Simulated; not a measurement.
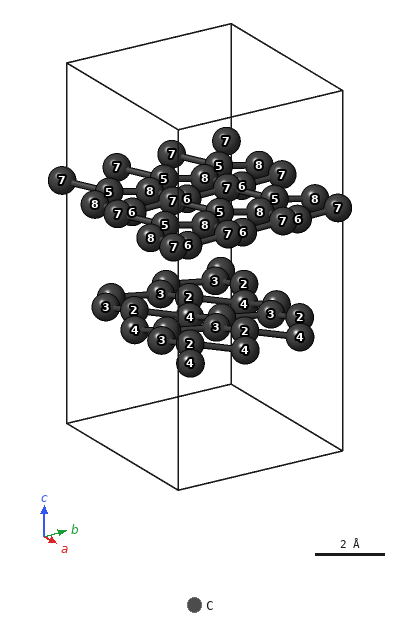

**Figure 1.** The structure as given in the input (ball-and-stick view of the 2 × 3 repeat of the cell, with the vacuum cut short, seen slightly off an axis; atoms are numbered from 1 in the order of the input). An atom can appear more than once, as a periodic image.

## Run report: C, geometry relaxation (part 1 of 2)

- system: C (8 atoms in the cell)
- method: DFT PBE+D3(BJ), scalar-relativistic, plane waves, PAW, no spin polarisation

The structure was made by a generator, so it may or may not be a known phase. Figures and captions count atoms from 1; the log counts them from 0 in places.

The input:
```yaml
crystal:
  lattice:
    - [4.9065452259, 0.0447717581, 0.0]
    - [-1.2072490692, 2.094589042, 0.0]
    - [0.0, 0.0, 31.1542096]
  atoms:
    - { symbol: C, position: [0.1880837082, 0.6192645547, 0.2353937822] }
    - { symbol: C, position: [0.6296771264, 0.5938159894, 0.2374194544] }
    - { symbol: C, position: [0.3488331508, 0.3575026363, 0.2345390828] }
    - { symbol: C, position: [0.8490016483, 0.3771359074, 0.2284001974] }
    - { symbol: C, position: [0.3616324262, 0.4067348689, 0.3444412399] }
    - { symbol: C, position: [0.827696874, 0.3540736023, 0.3408340705] }
    - { symbol: C, position: [-0.0391096045, -0.0459204846, 0.3481863883] }
    - { symbol: C, position: [0.5008513374, 0.0040595922, 0.3418699343] }
  periodic: [true, true, false]
basis:
  ecutwfc: 420
kpoints:
  mp_grid: { grid: [10, 10, 1] }
hamiltonian:
  xc: pbe
  dispersion: d3bj
scf:
  occupations: { method: gaussian, width: 0.2 }
  lower_state_search: "off"
output:
  forces: true
  stress: true
  eigenvalues: true
relax:
  adjacent_minimum: "off"
  f_tol: 0.025
  max_steps: 60
  cell: { stress_2d_tol: 0.08 }
```

Launched with:
```bash
dft run input.yaml --threads 1 --pin off --max-ram 2560MiB --backend cpu --events-out ev --progress --plain --runs-dir out
```

Output:
```
Engine: dft, x86_64-unknown-linux-gnu
Pseudopotentials: kind: paw
Pseudopotential: C, paw, valence charge 4, recommended cutoff 420 eV (normal), C.paw
Functional definition: PBE
  parameter kappa = 0.804
  parameter beta = 0.06672455060314922
  exchange = pbe_x(kappa = kappa, mu = beta*pi^2/3)
  correlation = pbe_c(beta = beta)
Crystal: 8 atoms, lattice volume = 321.862 Å³
Basis set: ecut = 420 eV, 6193 PW (Γ), exchange–correlation on 72×36×432 points (8 copies of the dense FFT grid, shifted against one another)
Bands: 24, of which v1, the nominal top of the filled ones, is band 16 counted from 1 (15 counted from 0)
Symmetry: 1 space group operations
Space group: P1 (ITA 1), of the structure as read, at distance tolerance 6.9e-5 Å
k-points: 52 of 100 (time reversal used)
Non-local potential: C, projectors of the file, l = 0: 2, l = 1: 2, l = 2: 1
PAW form: soft (Blöchl's): semilocal exchange-correlation on the pseudo side does not see the compensation charge
PAW one-centre angular grid: C, 110 points (default); XC on 64 Gauss nodes
Initial density: superposition of atomic densities (neutral atoms: chi_scale 0, normalization atom), corrected by the library's trained network
Initial wavefunctions: pseudopotential atomic-orbital guess
Functional: x = pbe(κ = 0.804, μ = 0.2195149727645171), c = pbe(β = 0.06672455060314922)
SCF iter   1: F=—  HF=-2001.810236 eV  |F-HF|=—  |Δ(HF+E_count)|=         —  Δρ=3.04e-3  dr2=4.82e-2  ethr=1.77e-3  ⟨swp⟩=11.4  Hψ=9972  notcnv=0  defer=1
preconditioner: auto → LDOS  [metal: Δε(μ)=0.066 eV  Ē_g=14.243 eV  σ=0.200 eV  W_gap=0.18  n_scr=40 (ndim 8)  ℏωp=11.7 eV  f_vac=0.758  D(μ)=0.36/eV (n_scr^D=4)  β→1.0]
SCF iter   2: F=—  HF=-2001.829050 eV  |F-HF|=—  |Δ(HF+E_count)|=   1.88e-2  Δρ=2.74e-3  dr2=7.08e-2  ethr=1.50e-4  ⟨swp⟩=3.7  Hψ=3461  notcnv=0  defer=99
SCF iter   3: F=—  HF=-2001.814071 eV  |F-HF|=—  |Δ(HF+E_count)|=   1.50e-2  Δρ=1.14e-3  dr2=8.85e-3  ethr=1.50e-4  ⟨swp⟩=2.3  Hψ=2275  notcnv=0  defer=96
SCF iter   4: F=—  HF=-2001.812477 eV  |F-HF|=—  |Δ(HF+E_count)|=   1.59e-3  Δρ=4.17e-4  dr2=7.53e-4  ethr=2.77e-5  ⟨swp⟩=2.6  Hψ=2032  notcnv=0  defer=94
SCF iter   5: F=—  HF=-2001.812306 eV  |F-HF|=—  |Δ(HF+E_count)|=   1.71e-4  Δρ=5.46e-5  dr2=1.21e-5  ethr=2.35e-6  ⟨swp⟩=3.0  Hψ=2230  notcnv=0  defer=92
SCF iter   6: F=—  HF=-2001.812395 eV  |F-HF|=—  |Δ(HF+E_count)|=   8.89e-5  Δρ=1.49e-5  dr2=8.09e-7  ethr=3.79e-8  ⟨swp⟩=3.1  Hψ=2647  notcnv=0  defer=84
iter 7 did not close the SCF: its close was put off until two iterations running show no level that it waits for move by more than its bar (scf_convergence_deferred on its scf_iter line)
SCF iter   7: F=-2001.812396 eV  HF=-2001.812396 eV  |F-HF|=2.18e-7  |Δ(HF+E_count)|=   6.87e-7  Δρ=3.67e-6  dr2=5.30e-8  ethr=3.13e-10  ⟨swp⟩=21.9  Hψ=11483  notcnv=0
iter 8 did not close the SCF: its close was put off until two iterations running show no level that it waits for move by more than its bar (scf_convergence_deferred on its scf_iter line)
SCF iter   8: F=-2001.812396 eV  HF=-2001.812396 eV  |F-HF|=2.61e-8  |Δ(HF+E_count)|=   2.20e-7  Δρ=1.04e-6  dr2=2.51e-9  ethr=1.65e-10  ⟨swp⟩=7.8  Hψ=6251  notcnv=0
SCF iter   9: F=-2001.812396 eV  HF=-2001.812396 eV  |F-HF|=1.01e-9  |Δ(HF+E_count)|=   2.58e-8  Δρ=3.00e-7  dr2=4.15e-10  ethr=7.83e-12  ⟨swp⟩=5.9  Hψ=5406  notcnv=0
SCF 1 converged in 9 iterations: F = -2001.812396 eV  dr2 = 4.15e-10
  greatest PAW one-centre occupation: 0.743 electrons in one spin orbital (limit 2), on the C atom at site 2 (counted from 0), in its partial waves of l = 0
relax step   1: F+E_penalty+E_count = -2001.81239589 eV  Δ(F+E_penalty+E_count) = +0.000e0 eV  max|allowed force component| = 1.569e1 eV/Å  Δτ_max = 0.0000 Å  P = +31.347 N/m  Ω = 321.862 Å³  fix = [c, alpha, beta]  reactions: c +0.000 N/m; alpha +0.000, beta +0.000 N/m/rad  (9 SCF iters, dr2 threshold 1.00e-7 eV, accepted)
Crystal: 8 atoms, lattice volume = 335.163 Å³
Basis set: ecut = 420 eV, 6521 PW (Γ), exchange–correlation on 72×36×432 points (8 copies of the dense FFT grid, shifted against one another)
Initial density: handed on by an earlier stage of this run
Initial wavefunctions: those handed on with the density
SCF iter   1: F=—  HF=-2007.665390 eV  |F-HF|=—  |Δ(HF+E_count)|=         —  Δρ=2.35e-2  dr2=1.52e0  ethr=3.10e-3  ⟨swp⟩=9.6  Hψ=7798  notcnv=0
preconditioner: auto → Resta (q_TF=auto, 1.844 Å⁻¹)  ε∞=1.7  [insulator: Δε(μ)=0.710 eV  Ē_g=14.020 eV  σ=0.200 eV  W_gap=0.99  n_scr=40 (ndim 8)  ℏωp=11.5 eV  f_vac=0.761  D(μ)=0.01/eV (n_scr^D=0)  ε∞_Penn≈1.7  vacuum switching on, ρ_ref=1.4e-2 e/Å³]
SCF iter   2: F=—  HF=-2007.231794 eV  |F-HF|=—  |Δ(HF+E_count)|=   4.34e-1  Δρ=9.37e-3  dr2=1.89e-1  ethr=3.10e-3  ⟨swp⟩=2.4  Hψ=2763  notcnv=0  defer=120
SCF iter   3: F=—  HF=-2007.190156 eV  |F-HF|=—  |Δ(HF+E_count)|=   4.16e-2  Δρ=4.06e-3  dr2=2.80e-2  ethr=5.90e-4  ⟨swp⟩=2.7  Hψ=2220  notcnv=0  defer=119
SCF iter   4: F=—  HF=-2007.186456 eV  |F-HF|=—  |Δ(HF+E_count)|=   3.70e-3  Δρ=9.36e-4  dr2=2.11e-3  ethr=8.76e-5  ⟨swp⟩=2.8  Hψ=2295  notcnv=0  defer=119
SCF iter   5: F=—  HF=-2007.186268 eV  |F-HF|=—  |Δ(HF+E_count)|=   1.88e-4  Δρ=3.50e-4  dr2=2.43e-4  ethr=6.58e-6  ⟨swp⟩=2.5  Hψ=2242  notcnv=0  defer=119
SCF iter   6: F=—  HF=-2007.186338 eV  |F-HF|=—  |Δ(HF+E_count)|=   7.00e-5  Δρ=7.74e-5  dr2=1.45e-5  ethr=7.58e-7  ⟨swp⟩=2.8  Hψ=2396  notcnv=0  defer=121
SCF iter   7: F=—  HF=-2007.186342 eV  |F-HF|=—  |Δ(HF+E_count)|=   3.59e-6  Δρ=2.13e-5  dr2=1.26e-6  ethr=4.54e-8  ⟨swp⟩=2.8  Hψ=2185  notcnv=0  defer=121
SCF iter   8: F=-2007.186342 eV  HF=-2007.186342 eV  |F-HF|=3.04e-8  |Δ(HF+E_count)|=   4.15e-7  Δρ=7.95e-6  dr2=1.45e-7  ethr=2.50e-9  ⟨swp⟩=32.0  Hψ=10961  notcnv=0
SCF 2 converged in 8 iterations: F = -2007.186342 eV  dr2 = 1.45e-7
  greatest PAW one-centre occupation: 0.684 electrons in one spin orbital (limit 2), on the C atom at site 2 (counted from 0), in its partial waves of l = 0
relax step   2: F+E_penalty+E_count = -2007.18634234 eV  Δ(F+E_penalty+E_count) = -5.374e0 eV  max|allowed force component| = 6.044e0 eV/Å  Δτ_max = 0.1864 Å  P = -4.276 N/m  Ω = 335.163 Å³  energy of the carried Pulay correction = -1.089e-2 eV  fix = [c, alpha, beta]  reactions: c -0.000 N/m; alpha -0.000, beta +0.000 N/m/rad  (8 SCF iters, dr2 threshold 8.00e-7 eV, accepted)
Crystal: 8 atoms, lattice volume = 325.721 Å³
Basis set: ecut = 420 eV, 6295 PW (Γ), exchange–correlation on 72×36×432 points (8 copies of the dense FFT grid, shifted against one another)
iter 1 solved again at ethr=1.27e-3 eV; its pass at ethr=3.10e-3 eV (dr2=4.05e-1 eV) is discarded
SCF iter   1: F=—  HF=-2008.582170 eV  |F-HF|=—  |Δ(HF+E_count)|=         —  Δρ=1.26e-2  dr2=4.10e-1  ethr=1.27e-3  ⟨swp⟩=1.1  Hψ=8632  notcnv=0
preconditioner: auto → Resta (q_TF=auto, 1.853 Å⁻¹)  ε∞=1.6  [insulator: Δε(μ)=0.714 eV  Ē_g=14.716 eV  σ=0.200 eV  W_gap=0.99  n_scr=40 (ndim 8)  ℏωp=11.6 eV  f_vac=0.761  D(μ)=0.01/eV (n_scr^D=0)  ε∞_Penn≈1.6  vacuum switching on, ρ_ref=1.6e-2 e/Å³]
SCF iter   2: F=—  HF=-2008.449302 eV  |F-HF|=—  |Δ(HF+E_count)|=   1.33e-1  Δρ=5.03e-3  dr2=5.14e-2  ethr=1.27e-3  ⟨swp⟩=3.1  Hψ=2842  notcnv=0  defer=3
SCF iter   3: F=—  HF=-2008.435383 eV  |F-HF|=—  |Δ(HF+E_count)|=   1.39e-2  Δρ=1.82e-3  dr2=6.44e-3  ethr=1.61e-4  ⟨swp⟩=2.7  Hψ=2462  notcnv=0  defer=3
SCF iter   4: F=—  HF=-2008.434228 eV  |F-HF|=—  |Δ(HF+E_count)|=   1.15e-3  Δρ=3.30e-4  dr2=1.56e-4  ethr=2.01e-5  ⟨swp⟩=3.0  Hψ=2573  notcnv=0  defer=4
SCF iter   5: F=—  HF=-2008.434314 eV  |F-HF|=—  |Δ(HF+E_count)|=   8.56e-5  Δρ=1.09e-4  dr2=5.57e-5  ethr=4.89e-7  ⟨swp⟩=3.1  Hψ=2512  notcnv=0  defer=4
SCF iter   6: F=—  HF=-2008.434302 eV  |F-HF|=—  |Δ(HF+E_count)|=   1.21e-5  Δρ=2.05e-5  dr2=8.79e-7  ethr=1.74e-7  ⟨swp⟩=2.5  Hψ=2189  notcnv=0  defer=4
iter 7 did not close the SCF: its close was put off until two iterations running show no level that it waits for move by more than its bar (scf_convergence_deferred on its scf_iter line)
SCF iter   7: F=-2008.434302 eV  HF=-2008.434302 eV  |F-HF|=4.37e-8  |Δ(HF+E_count)|=   4.01e-7  Δρ=5.61e-6  dr2=4.82e-8  ethr=2.50e-9  ⟨swp⟩=17.3  Hψ=9097  notcnv=0
iter 8 did not close the SCF: its close was put off until two iterations running show no level that it waits for move by more than its bar (scf_convergence_deferred on its scf_iter line)
SCF iter   8: F=-2008.434302 eV  HF=-2008.434302 eV  |F-HF|=4.70e-9  |Δ(HF+E_count)|=   5.44e-8  Δρ=1.53e-6  dr2=8.05e-9  ethr=1.51e-10  ⟨swp⟩=2.4  Hψ=4129  notcnv=0
SCF iter   9: F=-2008.434302 eV  HF=-2008.434302 eV  |F-HF|=2.39e-11  |Δ(HF+E_count)|=  8.39e-10  Δρ=4.61e-7  dr2=5.00e-10  ethr=2.51e-11  ⟨swp⟩=2.5  Hψ=4216  notcnv=0
SCF 3 converged in 9 iterations: F = -2008.434302 eV  dr2 = 5.00e-10
  greatest PAW one-centre occupation: 0.675 electrons in one spin orbital (limit 2), on the C atom at site 2 (counted from 0), in its partial waves of l = 0
relax step   3: F+E_penalty+E_count = -2008.43430227 eV  Δ(F+E_penalty+E_count) = -1.248e0 eV  max|allowed force component| = 1.490e-1 eV/Å  Δτ_max = 0.0817 Å  P = +3.036 N/m  Ω = 325.721 Å³  energy of the carried Pulay correction = -3.205e-3 eV  fix = [c, alpha, beta]  reactions: c +0.000 N/m; alpha +0.000, beta -0.000 N/m/rad  (9 SCF iters, dr2 threshold 8.00e-7 eV, accepted)
Crystal: 8 atoms, lattice volume = 327.545 Å³
Basis set: ecut = 420 eV, 6335 PW (Γ), exchange–correlation on 72×36×432 points (8 copies of the dense FFT grid, shifted against one another)
iter 1 solved again at ethr=4.30e-5 eV; its pass at ethr=3.10e-3 eV (dr2=1.38e-2 eV) is discarded
SCF iter   1: F=—  HF=-2008.449017 eV  |F-HF|=—  |Δ(HF+E_count)|=         —  Δρ=2.69e-3  dr2=1.38e-2  ethr=4.30e-5  ⟨swp⟩=2.2  Hψ=7177  notcnv=0
preconditioner: auto → Resta (q_TF=auto, 1.852 Å⁻¹)  ε∞=1.6  [insulator: Δε(μ)=0.734 eV  Ē_g=14.481 eV  σ=0.200 eV  W_gap=0.99  n_scr=40 (ndim 8)  ℏωp=11.6 eV  f_vac=0.762  D(μ)=0.01/eV (n_scr^D=0)  ε∞_Penn≈1.6  vacuum switching on, ρ_ref=1.5e-2 e/Å³]
SCF iter   2: F=—  HF=-2008.445270 eV  |F-HF|=—  |Δ(HF+E_count)|=   3.75e-3  Δρ=1.16e-3  dr2=1.99e-3  ethr=4.30e-5  ⟨swp⟩=2.8  Hψ=2011  notcnv=0
SCF iter   3: F=—  HF=-2008.444834 eV  |F-HF|=—  |Δ(HF+E_count)|=   4.37e-4  Δρ=3.33e-4  dr2=2.13e-4  ethr=6.22e-6  ⟨swp⟩=3.2  Hψ=2456  notcnv=0
SCF iter   4: F=—  HF=-2008.444833 eV  |F-HF|=—  |Δ(HF+E_count)|=   1.89e-7  Δρ=6.33e-5  dr2=4.71e-6  ethr=6.65e-7  ⟨swp⟩=2.6  Hψ=2098  notcnv=0
SCF iter   5: F=—  HF=-2008.444835 eV  |F-HF|=—  |Δ(HF+E_count)|=   1.20e-6  Δρ=2.01e-5  dr2=1.79e-6  ethr=2.50e-9  ⟨swp⟩=17.1  Hψ=9594  notcnv=0
SCF iter   6: F=-2008.444834 eV  HF=-2008.444834 eV  |F-HF|=1.32e-8  |Δ(HF+E_count)|=   4.31e-7  Δρ=4.12e-6  dr2=2.52e-8  ethr=2.50e-9  ⟨swp⟩=8.5  Hψ=5708  notcnv=0
SCF 4 converged in 6 iterations: F = -2008.444834 eV  dr2 = 2.52e-8
  greatest PAW one-centre occupation: 0.673 electrons in one spin orbital (limit 2), on the C atom at site 3 (counted from 0), in its partial waves of l = 0
relax step   4: F+E_penalty+E_count = -2008.44483413 eV  Δ(F+E_penalty+E_count) = -1.053e-2 eV  max|allowed force component| = 1.530e-2 eV/Å  Δτ_max = 0.0175 Å  P = +0.532 N/m  Ω = 327.545 Å³  energy of the carried Pulay correction = -4.707e-3 eV  fix = [c, alpha, beta]  reactions: c +0.000 N/m; alpha +0.000, beta +0.000 N/m/rad  (6 SCF iters, dr2 threshold 8.00e-7 eV, accepted)
Crystal: 8 atoms, lattice volume = 327.921 Å³
iter 1 solved again at ethr=2.59e-4 eV; its pass at ethr=3.10e-3 eV (dr2=8.29e-2 eV) is discarded
SCF iter   1: F=—  HF=-2008.468591 eV  |F-HF|=—  |Δ(HF+E_count)|=         —  Δρ=5.59e-3  dr2=8.21e-2  ethr=2.59e-4  ⟨swp⟩=2.0  Hψ=7082  notcnv=0
preconditioner: auto → Resta (q_TF=auto, 1.851 Å⁻¹)  ε∞=1.6  [insulator: Δε(μ)=0.716 eV  Ē_g=14.520 eV  σ=0.200 eV  W_gap=0.99  n_scr=40 (ndim 8)  ℏωp=11.6 eV  f_vac=0.764  D(μ)=0.01/eV (n_scr^D=0)  ε∞_Penn≈1.6  vacuum switching on, ρ_ref=1.5e-2 e/Å³]
SCF iter   2: F=—  HF=-2008.446538 eV  |F-HF|=—  |Δ(HF+E_count)|=   2.21e-2  Δρ=2.03e-3  dr2=7.84e-3  ethr=2.56e-4  ⟨swp⟩=2.9  Hψ=2264  notcnv=0
SCF iter   3: F=—  HF=-2008.445032 eV  |F-HF|=—  |Δ(HF+E_count)|=   1.51e-3  Δρ=9.91e-4  dr2=1.24e-3  ethr=2.45e-5  ⟨swp⟩=2.4  Hψ=1849  notcnv=0
SCF iter   4: F=—  HF=-2008.444889 eV  |F-HF|=—  |Δ(HF+E_count)|=   1.43e-4  Δρ=7.01e-5  dr2=9.53e-6  ethr=3.88e-6  ⟨swp⟩=2.4  Hψ=2188  notcnv=0
SCF iter   5: F=—  HF=-2008.445004 eV  |F-HF|=—  |Δ(HF+E_count)|=   1.16e-4  Δρ=3.80e-5  dr2=5.55e-6  ethr=2.50e-9  ⟨swp⟩=17.8  Hψ=10617  notcnv=0
iter 6 did not close the SCF: its close was put off until two iterations running show no level that it waits for move by more than its bar (scf_convergence_deferred on its scf_iter line)
SCF iter   6: F=-2008.445003 eV  HF=-2008.445003 eV  |F-HF|=4.57e-7  |Δ(HF+E_count)|=   1.33e-6  Δρ=8.60e-6  dr2=5.72e-7  ethr=2.50e-9  ⟨swp⟩=4.4  Hψ=5958  notcnv=0
SCF iter   7: F=-2008.445003 eV  HF=-2008.445003 eV  |F-HF|=4.63e-9  |Δ(HF+E_count)|=   1.72e-7  Δρ=1.63e-6  dr2=7.48e-9  ethr=1.79e-9  ⟨swp⟩=4.0  Hψ=5549  notcnv=0
SCF 5 converged in 7 iterations: F = -2008.445003 eV  dr2 = 7.48e-9
  greatest PAW one-centre occupation: 0.673 electrons in one spin orbital (limit 2), on the C atom at site 2 (counted from 0), in its partial waves of l = 0
```

Timing: the PBE+D3(BJ) cell relaxation behind this (8 atoms in its input) needed 4.3 min on one thread of Intel Xeon at 2.7 GHz, with a peak memory of 0.7 GiB. The host was shared, and the program was a development build.
